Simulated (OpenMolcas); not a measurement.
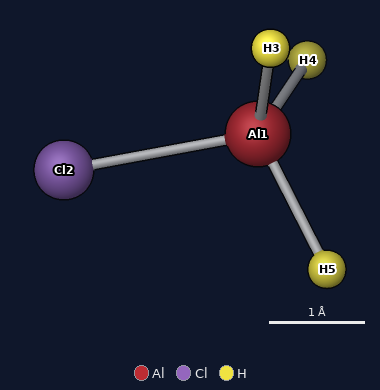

*The structure as given in the input (ball-and-stick view, seen at a tilt; atoms are numbered from 1 in the order of the input). Sticks mark near contacts.*

Bond lengths as drawn: Al–Cl 2.10 Å and Al–H 1.61 Å.

**Run report: AlH₃Cl, single-point calculation**

- system: AlH₃Cl, multiplicity 2
- method: HF/STO-3G, UHF (OpenMolcas 26.06)

The geometry comes from this level: GFN2-xTB.

### The input
```
&GATEWAY
BasLib=$CurrDir
Coord
5
angstrom
Al       0.109160      -0.000440      -0.082500
Cl      -1.562720      -0.002110       1.184250
H        0.226090       1.478490      -0.704190
H       -0.160190      -1.106410      -1.218300
H        1.387660      -0.369540       0.820730
Basis=STO-3G
Group=NoSym
&SEWARD
&SCF
UHF
Spin=2
Scramble=0.25
PrOrbitals=1 1
```

Machine: 1 thread of AMD EPYC (Zen 3), 192 GiB of memory available, shared host.

Launched with:
```bash
export MOLCAS_MEM=1860
pymolcas step1.input > step1.log
```

### Log
```
--- Start Module: gateway ---

                                              &GATEWAY

                       available to each process: 1.9 GB of memory, 1 thread

 Basis Set     1 Label: AL.STO-3G
 Basis set is read from library:.
 basistype.tbl is not found

 Basis Set     2 Label: CL.STO-3G
 Basis set is read from library:.
 basistype.tbl is not found

 Basis Set     3 Label: H.STO-3G
 Basis set is read from library:.
 basistype.tbl is not found

++    Symmetry information:
      ---------------------

                    Character Table for C1

                             E
                    a        1  x, y, xy, Rz, z, xz, Ry, yz, Rx, I
--

++    Basis set information:
      ----------------------

      Basis set label: AL.STO-3G.........

      Electronic valence basis set:
      ------------------
      Associated Effective Charge  13.000000 au
      Associated Actual Charge     13.000000 au
      Nuclear Model: Point charge

      Shell  nPrim  nBasis  Cartesian Spherical Contaminant
         s       9       3        X
         p       6       2        X

      Basis set label: CL.STO-3G.........

      Electronic valence basis set:
      ------------------
      Associated Effective Charge  17.000000 au
      Associated Actual Charge     17.000000 au
      Nuclear Model: Point charge

      Shell  nPrim  nBasis  Cartesian Spherical Contaminant
         s       9       3        X
         p       6       2        X

      Basis set label: H.STO-3G.........

      Electronic valence basis set:
      ------------------
      Associated Effective Charge   1.000000 au
      Associated Actual Charge      1.000000 au
      Nuclear Model: Point charge

      Shell  nPrim  nBasis  Cartesian Spherical Contaminant
         s       3       1        X
--

++    Molecular structure info:
      -------------------------

                    ************************************************
                    **** Cartesian Coordinates / bohr, angstrom ****
                    ************************************************

     Center  Label                x              y              z                     x              y              z
        1      AL1              0.206283      -0.000831      -0.155902              0.109160      -0.000440      -0.082500
        2      CL2             -2.953113      -0.003987       2.237908             -1.562720      -0.002110       1.184250
        3      H3               0.427248       2.793941      -1.330726              0.226090       1.478490      -0.704190
        4      H4              -0.302715      -2.090812      -2.302253             -0.160190      -1.106410      -1.218300
        5      H5               2.622297      -0.698329       1.550955              1.387660      -0.369540       0.820730

                    ***************************************
                    *    InterNuclear Distances / bohr    *
                    ***************************************

               1 AL1           2 CL2           3 H3            4 H4            5 H5
    1 AL1      0.000000
    2 CL2      3.963851        0.000000
    3 H3       3.039702        5.656005        0.000000
    4 H4       3.038736        5.656192        5.033639        0.000000
    5 H5       3.039242        5.660319        5.031727        5.034076        0.000000

                    *******************************************
                    *    InterNuclear Distances / angstrom    *
                    *******************************************

               1 AL1           2 CL2           3 H3            4 H4            5 H5
    1 AL1      0.000000
    2 CL2      2.097580        0.000000
    3 H3       1.608541        2.993029        0.000000
    4 H4       1.608030        2.993128        2.663687        0.000000
    5 H5       1.608298        2.995312        2.662675        2.663918        0.000000
--

            Nuclear Potential Energy             78.19668976 au

--- Stop Module: gateway /rc=_RC_ALL_IS_WELL_ ---

--- Start Module: seward ---

                                              &SEWARD

                       available to each process: 1.9 GB of memory, 1 thread

               SEWARD will generate:
                  Multipole Moment integrals up to order  2
                  Kinetic Energy integrals
                  Nuclear Attraction integrals (point charge)
                  One-Electron Hamiltonian integrals
                  Velocity integrals
                  Orbital angular momentum around ( -1.4611  -0.0024   1.1074 )
                  Velocity quadrupole around ( -1.4611  -0.0024   1.1074 )
                  Two-Electron Repulsion integrals

                   Integrals are discarded if absolute value <: 1.00E-14
                   Integral cutoff threshold is set to       <: 1.00E-16

            Nuclear Potential Energy             78.19668976 au

      Basis set specifications :
      Symmetry species         a
      Basis functions           21

--- Stop Module: seward /rc=_RC_ALL_IS_WELL_ ---
--- Module seward spent 1 second ---

--- Start Module: scf ---

                                                &SCF

                       available to each process: 1.9 GB of memory, 1 thread

++    Input section:
      --------------

      Header of the integral files:

      Cartesian coordinates in angstrom:
      -----------------------------------------------------
      No.  Label        X            Y            Z
      -----------------------------------------------------
       1   AL1        0.10916000  -0.00044000  -0.08250000
       2   CL2       -1.56272000  -0.00211000   1.18425000
       3   H3         0.22609000   1.47849000  -0.70419000
       4   H4        -0.16019000  -1.10641000  -1.21830000
       5   H5         1.38766000  -0.36954000   0.82073000
      -----------------------------------------------------
      Nuclear repulsion energy =   78.19668976
--

++    Orbital specifications:
      -----------------------

      Symmetry species               1
                                     a
      Frozen orbitals                0
      Occupied orbitals alpha       17
      Occupied orbitals beta        16
      Secondary orbitals alpha       4
      Secondary orbitals beta        5
      Deleted orbitals               0
      Total number of orbitals      21
      Number of basis functions     21
--

      Molecular charge                           0.000

++    Optimization specifications:
      ----------------------------

      SCF Algorithm: Conventional USCF
      D(i)-D(i-1) density differences are used
      Number of density matrices in core                 5
      Maximum number of NDDO SCF iterations            400
      Maximum number of HF SCF iterations              400
      Threshold for SCF energy change             1.00E-09
      Threshold for density matrix                1.00E-04
      Threshold for Fock matrix                   1.50E-04
      Threshold for linear dependence             1.00E-09
      Threshold at which DIIS is turned on        1.50E-01
      Maximum depth in the DIIS procedure                5
      Maximum depth in the BFGS Hessian update          30
      Threshold at which QNR/C2DIIS is turned on  7.50E-02
      Threshold for Norm(delta) (QNR/C2DIIS)      1.00E-03
      All orbitals punched on: UHFORB
--

      Input vectors read from INPORB
      Orbital file label: *Guess orbitals
      Start orbitals are scrambled in order to introduce symmetry breaking

++ Convergence information
                               UHF SCF        iterations: Energy and convergence statistics

Iter     Tot. SCF        One-elec.       Two-elec.     Energy      Max Dij or  Max Fij      DNorm      TNorm      AccCon     Time
         Energy          Energy          Energy        Change      Delta Norm                                                in Sec.
   1  -695.088061388 -1118.239305734   344.954554582   0.00E+00    5.65E-01*   1.11E-01*    8.91E+00   9.97E+01   None         0.
   2  -694.386142373 -1118.913305531   346.330473394   7.02E-01*   2.97E-01*   3.70E-01*    4.55E+00   9.99E+01   EDIIS        0.
   3  -695.230477034 -1121.017703143   347.590536344  -8.44E-01*   8.03E-02*   1.48E-02*    1.24E+00   1.00E+02   EDIIS        0.
   4  -695.234073446 -1121.209236777   347.778473566  -3.60E-03*   7.88E-02*   1.46E-02*    1.82E-01   1.00E+02   c2DIIS       0.
   5  -695.236810079 -1121.457714737   348.024214893  -2.74E-03*   8.48E-02*   1.01E-02*    1.26E-01   1.00E+02   c2DIIS       0.
   6  -695.238371567 -1121.612784578   348.177723246  -1.56E-03*   8.80E-02*   8.16E-03*    1.28E-01   1.00E+02   c2DIIS       0.
   7  -695.239579060 -1121.736293273   348.300024449  -1.21E-03*   1.80E-01*   3.54E-01*    1.30E-01   1.00E+02   c2DIIS       0.
   8  -695.173919395 -1122.370613137   349.000003978   6.57E-02*   1.22E-01*   1.94E-01*    2.11E+00   1.00E+02   c2DIIS       0.
   9  -695.240098379 -1121.817079889   348.380291746  -6.62E-02*   1.24E-01*   1.18E-02*    1.71E-01   1.00E+02   c2DIIS       0.
  10  -695.241858738 -1121.998032183   348.559483680  -1.76E-03*   1.23E-01*   9.31E-03*    1.68E-01   1.00E+02   c2DIIS       0.
  11  -695.243165079 -1122.134247591   348.694392748  -1.31E-03*   1.21E-01*   8.71E-03*    1.66E-01   1.00E+02   c2DIIS       0.
  12  -695.244339273 -1122.256058564   348.815029527  -1.17E-03*   1.26E-01*   1.42E-01*    1.63E-01   1.00E+02   c2DIIS       0.
  13  -695.242151876 -1123.022272529   349.583430889   2.19E-03*   1.18E-01*   3.56E-03*    6.71E-01   1.00E+02   c2DIIS       0.
  14  -695.243412610 -1123.039160779   349.599058405  -1.26E-03*   2.42E-02*   5.65E-02*    6.22E-01   1.00E+02   c2DIIS       0.
  15  -695.251061255 -1123.054108114   349.606357095  -7.65E-03*   3.44E-02*   5.35E-03*    1.87E-01   1.00E+02   QNRc2DIIS    0.
  16  -695.251390032 -1123.027846060   349.579766264  -3.29E-04*   5.00E-02*   3.47E-03*    6.84E-02   1.00E+02   QNRc2DIIS    0.
  17  -695.251579388 -1123.032210540   349.583941388  -1.89E-04*   6.45E-02*   2.97E-03*    7.63E-02   1.00E+02   QNRc2DIIS    0.
  18  -695.251683085 -1123.100152507   349.651779657  -1.04E-04*   6.63E-03*   8.02E-04*    8.43E-02   1.00E+02   QNRc2DIIS    0.
  19  -695.251687178 -1123.107653050   349.659276108  -4.09E-06*   4.16E-03*   4.19E-04*    9.26E-03   1.00E+02   QNRc2DIIS    0.
  20  -695.251688735 -1123.109356879   349.660978380  -1.56E-06*   6.71E-04    9.32E-05     7.00E-03   1.00E+02   QNRc2DIIS    0.
  21  -695.251688832 -1123.108939886   349.660561290  -9.71E-08*   1.45E-03*   5.55E-05     1.06E-03   1.00E+02   QNRc2DIIS    0.
  22  -695.251688945 -1123.108523337   349.660144627  -1.13E-07*   4.48E-04    2.60E-05     2.23E-03   1.00E+02   QNRc2DIIS    0.
  23  -695.251688960 -1123.108360316   349.659981592  -1.43E-08*   2.08E-03*   2.59E-05     5.87E-04   1.00E+02   QNRc2DIIS    0.
  24  -695.251689010 -1123.107871293   349.659492520  -4.98E-08*   1.30E-03*   2.33E-05     2.61E-03   1.00E+02   QNRc2DIIS    0.
  25  -695.251689031 -1123.107673811   349.659295016  -2.19E-08*   2.27E-03*   3.74E-05     1.63E-03   1.00E+02   QNRc2DIIS    0.
  26  -695.251689052 -1123.107359284   349.658980467  -2.08E-08*   1.06E-03*   6.64E-05     2.84E-03   1.00E+02   QNRc2DIIS    0.
  27  -695.251689068 -1123.107223407   349.658844575  -1.55E-08*   5.36E-03*   7.26E-05     1.33E-03   1.00E+02   QNRc2DIIS    0.
  28  -695.251689077 -1123.106432053   349.658053212  -8.91E-09*   1.24E-03*   1.12E-04     6.72E-03   1.00E+02   QNRc2DIIS    0.
  29  -695.251689192 -1123.106762434   349.658383478  -1.15E-07*   1.65E-02*   8.69E-05     1.61E-03   1.00E+02   QNRc2DIIS    0.
  30  -695.251689624 -1123.107775269   349.659395880  -4.32E-07*   2.70E-03*   2.79E-05     2.07E-02   1.00E+02   QNRc2DIIS    0.
  31  -695.251689659 -1123.107827909   349.659448486  -3.49E-08*   2.06E-02*   2.92E-05     3.33E-03   1.00E+02   QNRc2DIIS    0.
  32  -695.251689791 -1123.107292849   349.658913293  -1.32E-07*   2.19E-03*   1.29E-05     2.57E-02   1.00E+02   QNRc2DIIS    0.
  33  -695.251689797 -1123.107397956   349.659018395  -6.36E-09*   5.01E-04    5.92E-06     2.76E-03   1.00E+02   QNRc2DIIS    0.
  34  -695.251689798 -1123.107377604   349.658998042  -3.54E-10    2.39E-04    7.28E-07     6.13E-04   1.00E+02   QNRc2DIIS    0.

       Convergence after  34 Iterations
--

 *****************************************************************************************************************************
 *                                             SCF/KS-DFT Program, Final results                                             *
 *                                                       Final Results                                                       *
 *****************************************************************************************************************************

::    Total SCF energy                               -695.2516897976
      One-electron energy                           -1123.1073776042
      Two-electron energy                             349.6589980423
      Nuclear repulsion energy                         78.1966897643
      Kinetic energy (interpolated)                   684.2552195505
      Virial theorem                                    1.0160707145
      Total spin, S(S+1)                                0.7741971235
      Total spin, S                                     0.5120262465
      Max non-diagonal density matrix element           0.0002180978
      Max non-diagonal Fock matrix element              0.0000303600

      All orbitals with orbital energies smaller than  E(LUMO)+0.5 are printed

++    Molecular orbitals:
      -------------------

      Title: UHF orbitals (alpha)

      Molecular orbitals for symmetry species 1: a

          Orbital            1         2         3         4         5         6         7         8         9        10
          Energy         -103.5749  -57.8622  -10.2731   -7.7160   -7.7138   -7.7114   -4.7817   -3.0148   -3.0107   -3.0078
          Occ. No.          1.0000    1.0000    1.0000    1.0000    1.0000    1.0000    1.0000    1.0000    1.0000    1.0000

          Orbital           11        12        13        14        15        16        17        18        19        20
          Energy           -0.9581   -0.6731   -0.4864   -0.4010   -0.3877   -0.3598   -0.3361    0.4040    0.5037    0.5679
          Occ. No.          1.0000    1.0000    1.0000    1.0000    1.0000    1.0000    1.0000    0.0000    0.0000    0.0000

          Orbital           21
          Energy            0.5926
          Occ. No.          0.0000

--

      All orbitals with orbital energies smaller than  E(LUMO)+0.5 are printed

++    Molecular orbitals:
      -------------------

      Title: UHF orbitals (beta)

      Molecular orbitals for symmetry species 1: a

          Orbital            1         2         3         4         5         6         7         8         9        10
          Energy         -103.5741  -57.8639  -10.2719   -7.7150   -7.7110   -7.7096   -4.7852   -3.0135   -3.0128   -3.0088
          Occ. No.          1.0000    1.0000    1.0000    1.0000    1.0000    1.0000    1.0000    1.0000    1.0000    1.0000

          Orbital           11        12        13        14        15        16        17
          Energy           -0.9472   -0.5159   -0.3792   -0.3671   -0.3409   -0.3045   -0.0354
          Occ. No.          1.0000    1.0000    1.0000    1.0000    1.0000    1.0000    0.0000

--

++    Molecular charges:
      ------------------

      Mulliken charges per centre and basis function type
      ---------------------------------------------------

                            AL1                     CL2                     H3                      H4                      H5
                     alpha        beta       alpha        beta       alpha        beta       alpha        beta       alpha        beta
      1s           2.4108      2.5343      2.9935      2.9927      0.8507      0.0993      0.6750      0.5575      0.6877      0.5325
      2px          1.1957      1.2331      1.8853      1.8891      0.0000      0.0000      0.0000      0.0000      0.0000      0.0000
      2pz          1.2127      1.2520      1.9286      1.9134      0.0000      0.0000      0.0000      0.0000      0.0000      0.0000
      2py          1.1715      1.0970      1.9884      1.8990      0.0000      0.0000      0.0000      0.0000      0.0000      0.0000
      Total        5.9907      6.1165      8.7959      8.6942      0.8507      0.0993      0.6750      0.5575      0.6877      0.5325
      Total             12.1071                 17.4901                  0.9500                  1.2325                  1.2202

      Charge            0.8929                 -0.4901                  0.0500                 -0.2325                 -0.2202

      Total electronic charge=   33.000000

      Total            charge=   -0.000000
--

++    Molecular orbitals:
      -------------------

      Title: Natural orbitals

      Molecular orbitals for symmetry species 1: a

          Orbital            1         2         3         4         5         6         7         8         9        10
          Energy         -103.5745  -57.8629  -10.2717   -7.7145   -7.7117   -7.7112   -4.7812   -2.8565   -3.0028   -3.0103
          Occ. No.          2.0000    2.0000    2.0000    2.0000    2.0000    2.0000    2.0000    2.0000    2.0000    2.0000

          Orbital           11        12        13        14        15        16        17        18        19        20
          Energy           -0.5604   -0.3644   -0.9798   -0.3790   -0.3525   -0.4821   -0.2777    0.4488    0.5938    0.5683
          Occ. No.          2.0000    2.0000    2.0000    1.9996    1.9981    1.9900    1.0000    0.0100    0.0019    0.0004

          Orbital           21
          Energy            0.5080
          Occ. No.          0.0000

--

++    Molecular properties:
      ---------------------

      Charge (e):
                      =   -0.0000
      Dipole Moment (debye):
      Origin of the operator (angstrom)=   -0.7732   -0.0013    0.5860
                   X=  2.6049E+00               Y=  2.4276E+00               Z= -2.7401E+00           Total=  4.4930E+00
      Quadrupole Moment (debye*angstrom):
      Origin of the operator (angstrom)=   -0.7732   -0.0013    0.5860
                  XX= -2.5950E+01              XY=  2.2469E+00              XZ= -7.5122E-01              YY= -2.1995E+01
                  YZ= -3.2934E+00              ZZ= -2.4375E+01
      In traceless form (debye*angstrom)
                  XX= -2.7652E+00              XY=  3.3703E+00              XZ= -1.1268E+00              YY=  3.1673E+00
                  YZ= -4.9401E+00              ZZ= -4.0218E-01
--

--- Stop Module: scf /rc=_RC_ALL_IS_WELL_ ---
--- Module scf spent 1 second ---

.##################.
.# Happy landing! #.
.##################.

    Timing: Wall=3.41 User=2.62 System=0.73
```

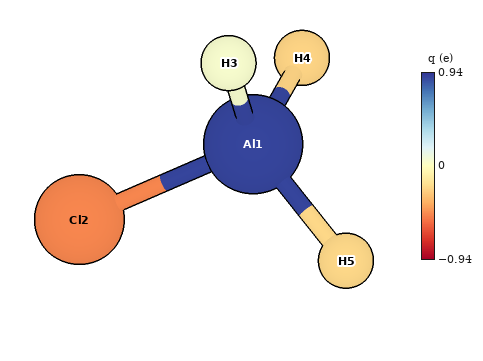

*Mulliken charges, as the colour of each atom (ball-and-stick view, seen at a tilt; atoms are numbered from 1 in the order of the input).*

By element: Al +0.89, Cl −0.49 and H −0.23 to +0.05 e.

### Key numbers

| quantity | value |
| --- | --- |
| outcome | converged |
| total energy | −695.251690 hartree |
| basis functions | 21 |
| ⟨S²⟩ | 0.774 |
| dipole moment | 4.49 debye |
| wall time | 3.9 s |
| peak memory | 0.37 GiB |
